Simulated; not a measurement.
# Formation energy of Au_B in BN

Au on a B site (Au_B) in BN (F4̄3m), in a supercell of 128 atoms, by r²SCAN. Formation energies are given with chemical potentials of the pure elements. For B that is the B-rich limit. Other conditions shift all charge states alike, by an amount that depends on the compounds of Au too. Each straight piece belongs to one charge state, whose charge is the slope; dots mark the transition levels.

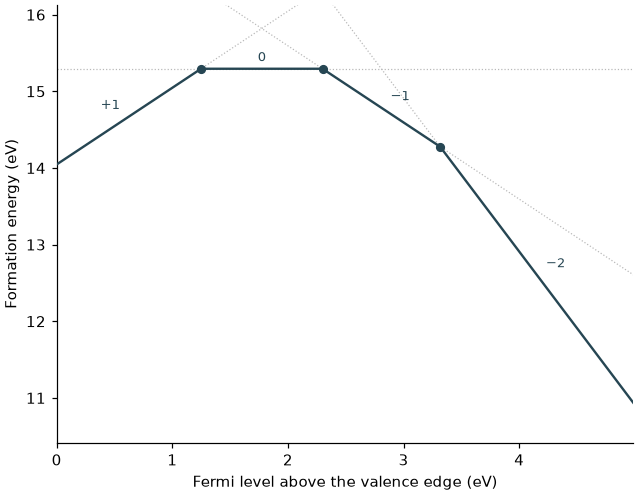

As the Fermi level rises through the gap, the lowest state goes +1 → 0 → −1 → −2. The transition levels are ε(+1/0) = 1.25 eV, ε(0/−1) = 2.30 eV and ε(−1/−2) = 3.32 eV, counted from the valence edge.

| charge state | formation energy at the valence edge (eV) | at the conduction edge (eV) |
| --- | --- | --- |
| +1 | 14.05 | 19.03 |
| 0 | 15.29 | 15.29 |
| −1 | 17.59 | 12.61 |
| −2 | 20.91 | 10.93 |

Charge states from +1 to −2 were run. Charged states carry corrections for the periodic images and the potential's zero, of up to 0.75 eV. The gap is 4.99 eV in r²SCAN, as a rule still less than the measured one. Au is taken from the pure element. If one of its compounds is more stable under these conditions, the defect costs more, by the same amount in every charge state.

Unless a measurement is named, the values are calculated.

Measured cost of this study's runs, whether or not they are used above, all on 4 threads of Arm Neoverse V1, shared host:

| run | level | formula | atoms | charge | k-mesh | cutoff | runs | wall time |
| --- | --- | --- | --- | --- | --- | --- | --- | --- |
| relaxation of atoms | r2SCAN | B63AuN64 | 128 | -2 | 1×1×1 | 500 eV | 1 | 3.5 min |
| relaxation of atoms | r2SCAN, spin-polarised | B63AuN64 | 128 | -1 | 1×1×1 | 500 eV | 1 | 17 min |
| relaxation of atoms | r2SCAN | B63AuN64 | 128 | 0 | 1×1×1 | 500 eV | 1 | 8 min |
| relaxation of atoms | r2SCAN, spin-polarised | B63AuN64 | 128 | 0 | 1×1×1 | 500 eV | 1 | 9.2 min |
| relaxation of atoms | r2SCAN, spin-polarised | B63AuN64 | 128 | +1 | 1×1×1 | 500 eV | 2 | 7.8 to 7.9 min each |
| relaxation of atoms | r2SCAN | BN | 128 | 0 | 1×1×1 | 500 eV | 1 | 81 s |
| SCF and bands | r2SCAN | BN | 2 | 0 | 13×13×13 | 500 eV | 2 | 2.3 to 2.8 s each |
| SCF, from a saved state | r2SCAN | B63AuN64 | 128 | -2 | 2×2×2 | 500 eV | 1 | 3 min |
| SCF, from a saved state | r2SCAN | B63AuN64 | 128 | 0 | 2×2×2 | 500 eV | 5 | 3 to 4.1 min each |
| SCF and fields at the nuclei, from a saved state | r2SCAN, spin-polarised | B63AuN64 | 128 | -1 | 2×2×2 | 500 eV | 1 | 11 min |
| SCF and fields at the nuclei, from a saved state | r2SCAN, spin-polarised | B63AuN64 | 128 | 0 | 2×2×2 | 500 eV | 1 | 7.7 min |
| SCF and fields at the nuclei, from a saved state | r2SCAN, spin-polarised | B63AuN64 | 128 | +1 | 2×2×2 | 500 eV | 2 | 7.4 to 7.9 min each |
| SCF | r2SCAN | BN | 128 | 0 | 2×2×2 | 500 eV | 1 | 95 s |
| place-levels (post-processing) | r2SCAN | B63AuN64 | 128 | 0 | – | – | 1 | 1.6 s |

Each time is that of one step. Some steps read the files of earlier runs, which need not all be listed here.
